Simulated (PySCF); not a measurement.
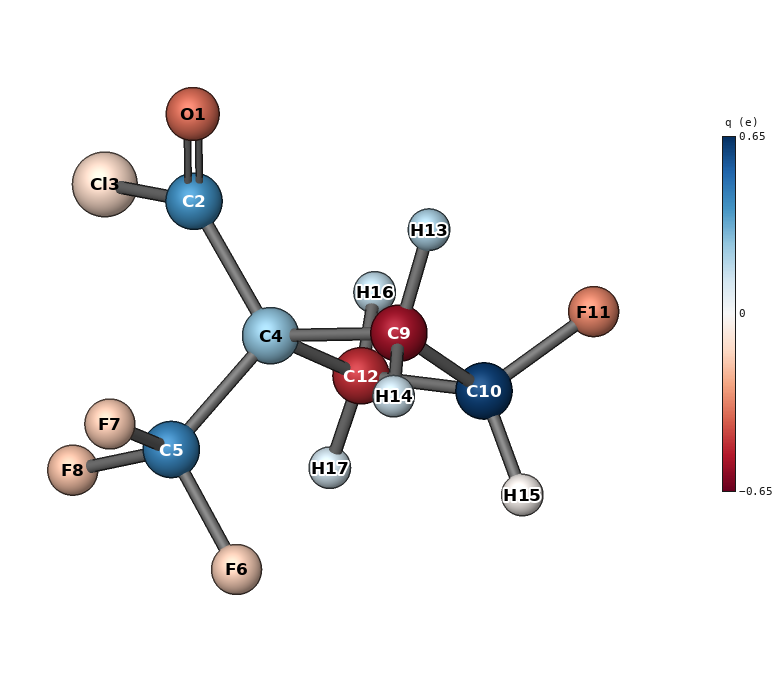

Atoms are coloured by their ESP-fitted charges. Computed geometry: GFN2-xTB optimisation. No frequency run is at hand to confirm it as a minimum. Method: PBE0/pcSseg-1, gas phase (PySCF 2.14.0).

Q: Which atom carries the highest charge (most positive or least negative)?

A: C10 (0.61 e).

Q: And the lowest?

A: C9 (−0.54 e).

List the ESP-fitted charges.

```json
{"atom": "O1", "value (e)": "−0.37"}
{"atom": "C2", "value (e)": "0.40"}
{"atom": "Cl3", "value (e)": "−0.12"}
{"atom": "C4", "value (e)": "0.26"}
{"atom": "C5", "value (e)": "0.43"}
{"atom": "F6", "value (e)": "−0.16"}
{"atom": "F7", "value (e)": "−0.16"}
{"atom": "F8", "value (e)": "−0.18"}
{"atom": "C9", "value (e)": "−0.54"}
{"atom": "C10", "value (e)": "0.61"}
{"atom": "F11", "value (e)": "−0.32"}
{"atom": "C12", "value (e)": "−0.48"}
{"atom": "H13", "value (e)": "0.21"}
{"atom": "H14", "value (e)": "0.14"}
{"atom": "H15", "value (e)": "−0.02"}
{"atom": "H16", "value (e)": "0.17"}
{"atom": "H17", "value (e)": "0.12"}
```

The PBE0/pcSseg-1 NMR shielding run behind this (17 atoms in its input) took 45 s (wall time) on one thread of Arm Neoverse V2, with a peak memory of 1 GiB. The host was shared with other jobs, which can slow a run.
